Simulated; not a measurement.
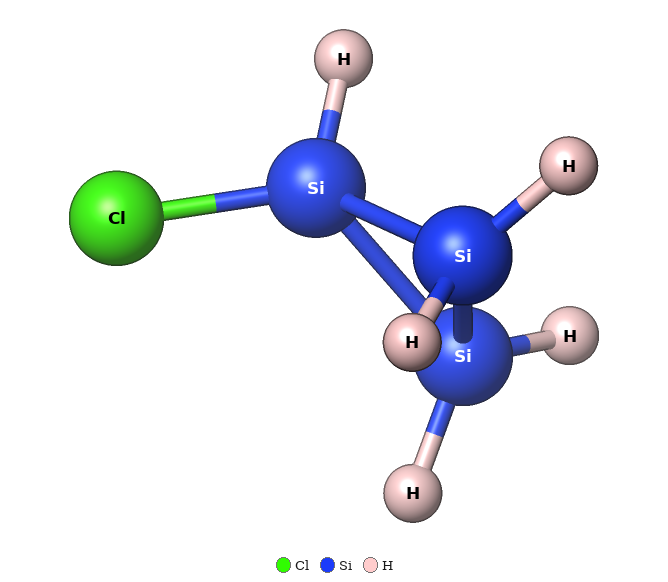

The picture shows the input geometry.

Input:

```yaml
crystal:
  periodic: [false, false, false]
  atoms:
    - {symbol: Cl, position_ang: [-2.178889, 1.213781, -1.666369]}
    - {symbol: Si, position_ang: [-0.478103, 0.161590, -1.192449]}
    - {symbol: Si, position_ang: [0.981548, 0.833171, 0.482628]}
    - {symbol: Si, position_ang: [-0.298150, -1.122707, 0.732347]}
    - {symbol: H, position_ang: [0.142817, -0.399196, -2.417296]}
    - {symbol: H, position_ang: [0.552777, 1.937007, 1.377300]}
    - {symbol: H, position_ang: [2.446922, 0.813876, 0.245312]}
    - {symbol: H, position_ang: [-1.369741, -0.999013, 1.751828]}
    - {symbol: H, position_ang: [0.289320, -2.484707, 0.669498]}
basis:
  gaussian: {orbitals: "6-31G*"}
hamiltonian: {xc: {name: revPBE}, dispersion: d3bjatm}
md: {timestep: 1 fs, n_steps: 30, ensemble: nve, temperature: 300, initial_velocities: maxwell_boltzmann, seed: 418}
```

Command:

```sh
dft run in.yaml --threads 2 --pin off --events-out ev --progress --plain --max-ram 4352MiB
```

What the program printed (its end):

```
mean field -36227.87349488 eV, -1331.3497948021 hartree, gradient 7.7e-6 eV, S^2 0.000000; 1 other end points of the search recorded, 0 dependent functions left out
the calculation of the forces begins
reference -36227.87354690 eV, -1331.3497967138 hartree; 32, 32 occupied and 54, 54 virtual orbitals, 1061 factors
md step    30: t =    30.00 fs  T =   165.3 K  F+E_penalty+E_count = -36228.46709975 eV  E_kin = 0.149531 eV  conserved = -36228.31756851 eV  (27 SCF iters, 3 dispersion substeps)
Total energy: -36228.46715177 eV, -1331.3716112905 hartree
Atom 0 at    -2.227805     1.269931    -1.723411 Å, force     0.476389    -0.471141     0.242857 eV/Å
Atom 1 at    -0.517519     0.089188    -1.190907 Å, force    -0.274846     1.093829     0.111227 eV/Å
Atom 2 at     1.018522     0.838127     0.535426 Å, force    -0.381122    -0.241300    -0.549019 eV/Å
Atom 3 at    -0.228702    -1.125132     0.736666 Å, force    -0.223691    -0.390794     0.190016 eV/Å
Atom 4 at     0.104976    -0.349874    -2.464762 Å, force     0.236633    -0.091214    -0.145830 eV/Å
Atom 5 at     0.556269     1.700572     1.649615 Å, force    -0.090668     0.337670     0.092202 eV/Å
Atom 6 at     2.487829     0.902261     0.338669 Å, force     0.269794    -0.030444    -0.081197 eV/Å
Atom 7 at    -1.348965    -0.846472     1.671914 Å, force    -0.180246     0.112428     0.218183 eV/Å
Atom 8 at     0.115366    -2.566491     0.802954 Å, force     0.167757    -0.319035    -0.078439 eV/Å
Dipole moment:     0.352688    -0.231835     0.168131 e Å
```

The calculation finished and met its thresholds.

Timing: the run behind this (9 atoms in its input) took 48 s on 2 threads of Arm Neoverse V2. The host was shared with other jobs. The program was a development build.
